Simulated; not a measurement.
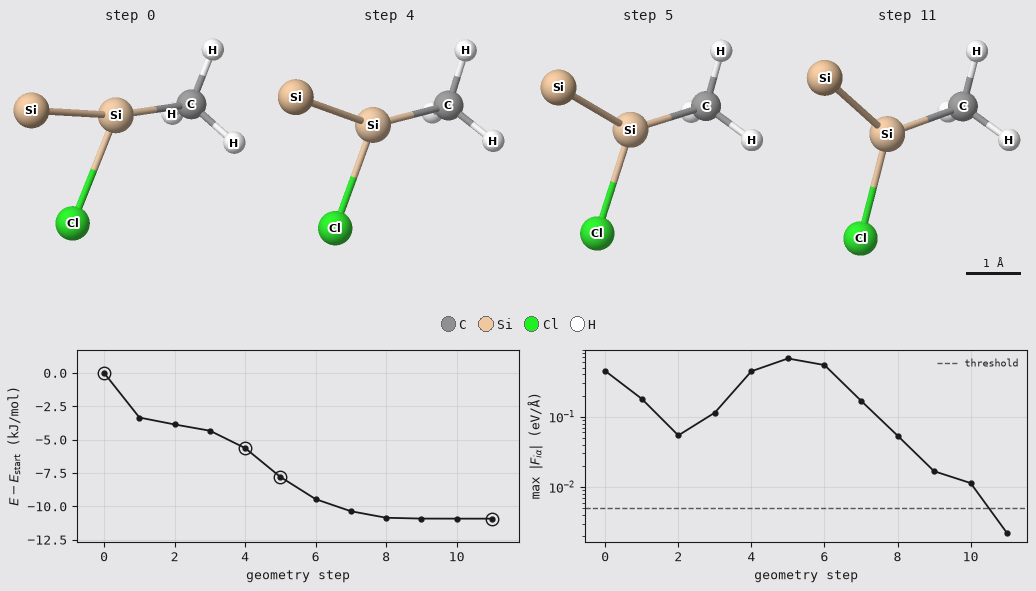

Frames of a relaxation of CH3ClSi2, marked on the history of the run. The picture is a ball-and-stick view, seen from a free direction.



These are results of an electronic-structure code, RKS PBE0-D4/def2-TZVP, not measurements. Set-up: force threshold 0.005 eV/Å; at most 200 steps.

### Describe the path.

After 11 geometry steps the energy has fallen by 10.9 kJ/mol. Largest force component: 0.45 eV/Å at the start, 0.0022 eV/Å at the end. The atom that moves furthest after the best rigid fit is a Si atom (0.68 Å). Largest moves by element: Si 0.68 Å, Cl 0.47 Å, H 0.32 Å, C 0.14 Å. Some distances before and after: Cl–Si 2.786 → 3.644 Å, Cl–Si 2.193 → 2.063 Å, Si–Si 2.185 → 2.206 Å, C–Si 1.884 → 1.864 Å. Bond angles that change, for instance: Si–Si–Cl 79.0° → 117.2°, C–Si–Si 170.8° → 132.8°. Cost: 39 s on 2 threads of AMD EPYC 7B13, on a shared host. From step 0 to 4: a Si atom moves most (0.27 Å), energy −5.63 kJ/mol. From step 4 to 5: a Si atom moves most (0.19 Å), energy −2.16 kJ/mol. From step 5 to 11: a Si atom moves most (0.23 Å), energy −3.12 kJ/mol.
